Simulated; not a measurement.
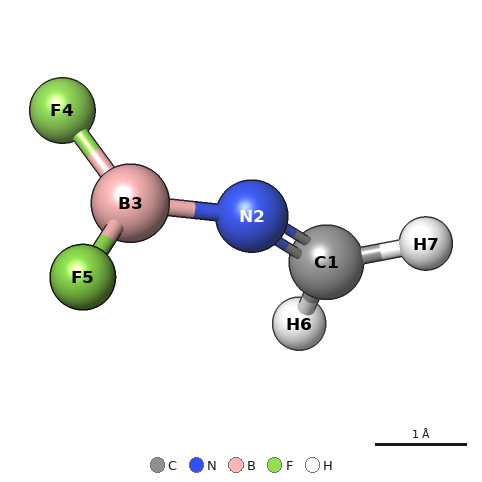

The atoms are numbered. The geometry was computed by an optimisation with PBE-D4/def2-SVP. No frequency run is at hand to confirm it as a minimum.

Give the bond lengths.

```tsv
bond	length (Å)	order
C1–N2	1.259	double
C1–H6	1.118	single
C1–H7	1.115	single
N2–B3	1.405	single
B3–F4	1.339	single
B3–F5	1.339	single
```

Time and hardware: the run behind this (7 atoms in its input) took 20 s of wall time on 2 threads of Arm Neoverse V2. The host was shared with other jobs. The program was a development build.
